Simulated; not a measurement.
```sh
dft run in.yaml --threads 2 --pin off --events-out ev --progress --plain --max-ram 4352MiB
```

```yaml
crystal:
  periodic: [false, false, false]
  atoms:
    - {symbol: B, position_ang: [0.124239, -0.674050, -0.574822]}
    - {symbol: O, position_ang: [-0.070365, -0.923502, 0.737629]}
    - {symbol: Al, position_ang: [0.407432, -2.456712, -1.936089]}
    - {symbol: F, position_ang: [-0.235558, 1.866192, 1.077658]}
    - {symbol: H, position_ang: [-0.187956, -0.136745, 1.290202]}
    - {symbol: H, position_ang: [-0.086521, 1.574572, 0.197526]}
    - {symbol: H, position_ang: [0.132597, 0.513284, -0.932349]}
basis:
  gaussian: {orbitals: def2-TZVPP}
hamiltonian: {xc: r2scan, dispersion: d4}
```

Work out the structure from the coordinates.

Formula AlBFH3O. Judged by distances it falls into 2 fragments: AlBH2O, HF. This geometry has Cs symmetry. All atoms lie on one plane. Coordination: 1 B trigonal planar; 1 O bent.

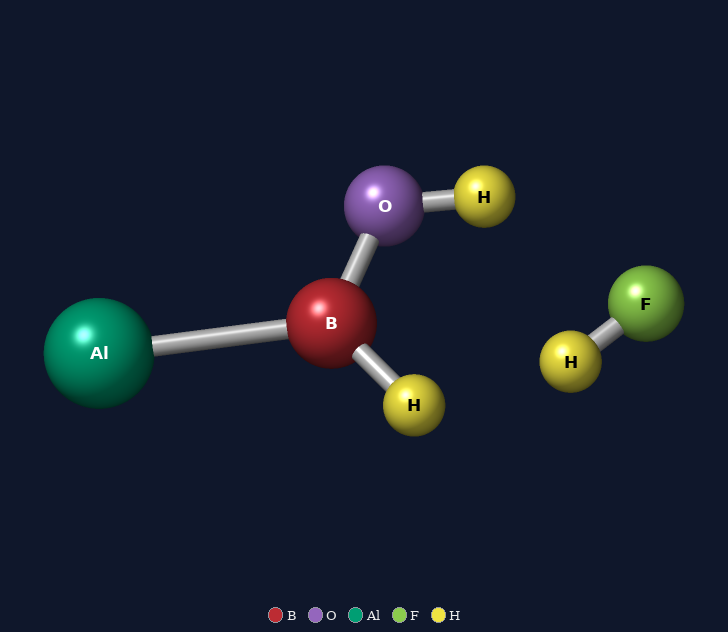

Run time: the r2SCAN-D4/def2-TZVPP run behind this (7 atoms in its input) took 3.3 s on 2 threads of Arm Neoverse V1. The host was shared, so the time is rough. The program was a development build.
